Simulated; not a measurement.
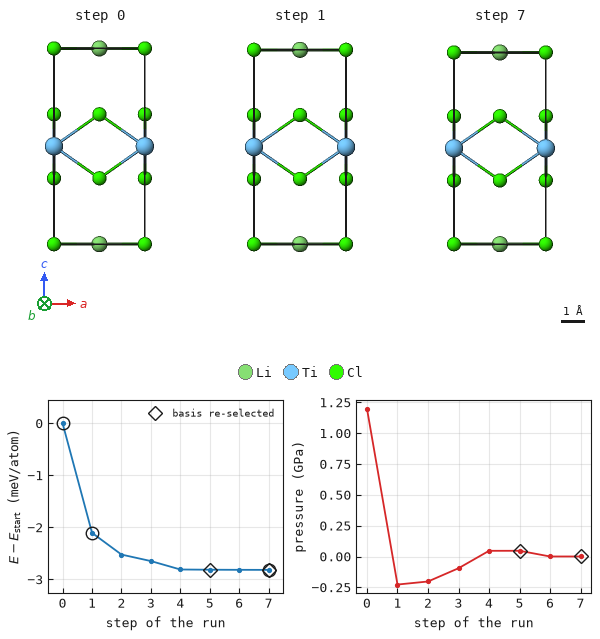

Frames of a relaxation of solid LiTiCl$_{5}$ (built on the MgPPd5-123 type type), marked on the history of the run. A ball-and-stick model of the cell of the calculation, seen along the b axis.

Method: DFT, r2SCAN+rVV10, plane waves, PAW. Set-up: plane-wave cutoff 500 eV; k-point mesh 6 × 6 × 4; occupations fermi dirac; smearing width 0.03 eV; no spin polarisation; cell and atoms relaxed; force threshold 0.01 eV/Å; at most 120 steps.

Question: Describe the path.

Answer: The energy falls by 2.8 meV per atom in 5 accepted moves (7 points after the start). Largest force component: 0.11 eV/Å at the start, under 0.0001 eV/Å at the end. The pressure goes from 1.20 to 0.00 GPa. At 2 points the geometry stayed and the basis and grid were re-selected for the new cell (energy shift of less than 0.05 meV per atom at most each time). The largest moves relative to the cell, 0.034 Å, are those of Cl atoms. Li and Ti stay in place. The drawn cell changes at constant volume: a = b 4.119 → 4.163 Å (+1.1 %), c 8.871 → 8.687 Å (−2.1 %). Near-neighbour distances that change, for instance: Cl–Li 2.912 → 2.943 Å, Cl–Ti 2.519 → 2.539 Å. The space group stays P4/mmm (No. 123). Energy changes below include the shifts from bases selected anew. From step 0 to 1: volume +1.8 %, energy −2.1 meV per atom. From step 1 to 7: Cl atoms move most (0.03 Å), volume −1.7 %, energy −0.7 meV per atom.

The r2SCAN+rVV10 relaxation behind this (7 atoms in its input) took 62 s (wall time) on 4 threads of Arm Neoverse V1, with a peak memory of 1 GiB. Launch command: `dft run input.yaml --threads 4 --pin off --max-ram 4608MiB --backend cpu --events-out ev --progress --plain --runs-dir out`. The host was shared, and the program was a development build.
